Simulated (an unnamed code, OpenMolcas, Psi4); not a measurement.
# GeH2 (SMILES [GeH2]): the vertical ionisation energy, rung by rung

The species is GeH2 (3 atoms), meant as a singlet with charge 0. As SMILES, `[GeH2]`. Geometry: relaxed at PBE0-D4/def2-TZVP.

```xyz
3

Ge   -0.5701    0.4051   -0.2637
H     0.7830    0.7436    0.5090
H    -0.2129   -1.1487   -0.2453
```

Each level gives the vertical ionisation energy (to the doublet cation) (eV). The values are calculated.

```json
{"level": "PBE/def2-TZVPPD", "kind": "GGA", "program": "OpenMolcas", "value (eV)": "9.40", "less CCSD(T)/def2-TZVPPD": "-0.07"}
{"level": "M06-L/def2-TZVPPD", "kind": "meta-GGA", "program": "Psi4", "value (eV)": "9.40", "less CCSD(T)/def2-TZVPPD": "-0.07"}
{"level": "BHLYP/def2-TZVPPD", "kind": "global hybrid", "program": "unnamed code", "value (eV)": "9.38", "less CCSD(T)/def2-TZVPPD": "-0.09", "CPU time (all runs)": "9.5 s"}
{"level": "M06-2X/def2-TZVPPD", "kind": "hybrid meta-GGA", "program": "Psi4", "value (eV)": "9.26", "less CCSD(T)/def2-TZVPPD": "-0.21"}
{"level": "HSE06/def2-TZVPPD", "kind": "range-separated hybrid", "program": "unnamed code", "value (eV)": "9.38", "less CCSD(T)/def2-TZVPPD": "-0.09", "CPU time (all runs)": "10 s"}
{"level": "B2PLYP/def2-TZVPPD (density fitting for correlation)", "kind": "double hybrid", "program": "Psi4", "value (eV)": "9.43", "less CCSD(T)/def2-TZVPPD": "-0.04"}
{"level": "RPA@PBE/def2-TZVPPD", "kind": "RPA", "program": "unnamed code", "value (eV)": "9.70", "less CCSD(T)/def2-TZVPPD": "+0.23", "CPU time (all runs)": "13 s"}
{"level": "MP3/def2-TZVPPD", "kind": "perturbation theory", "program": "Psi4", "value (eV)": "9.44", "less CCSD(T)/def2-TZVPPD": "-0.03"}
{"level": "CCSD(T)/def2-TZVPPD, open shells restricted", "kind": "coupled cluster or CI", "program": "OpenMolcas", "value (eV)": "9.47", "less CCSD(T)/def2-TZVPPD": "0.00"}
{"level": "FCI/STO-3G", "kind": "full CI, core frozen", "program": "unnamed code", "value (eV)": "6.18", "less CCSD(T)/def2-TZVPPD": "-3.29", "CPU time (all runs)": "0.93 s"}
```

CCSD(T)/def2-TZVPPD, open shells restricted is the highest level here, not the true value. All-electron rows without a relativistic Hamiltonian named are non-relativistic. The values span 6.18 to 9.70 eV. High-level rows in very small sets aren't better than simpler rows in larger ones. In the correlated wave-function rows the outer d shell of Ge is correlated, in sets not made for it. CPU times are rough (shared hosts, several kinds of processor).

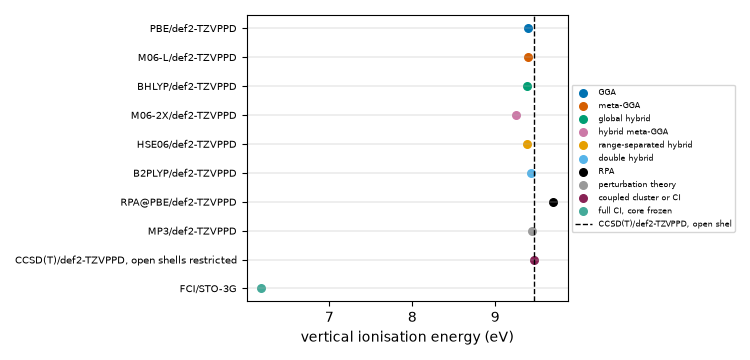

The values of the table, level by level.

Hardware for the timed runs behind this: one thread of various AMD EPYC, Arm Neoverse and Intel Xeon processors. The machines were shared, and the unnamed code was a development build.
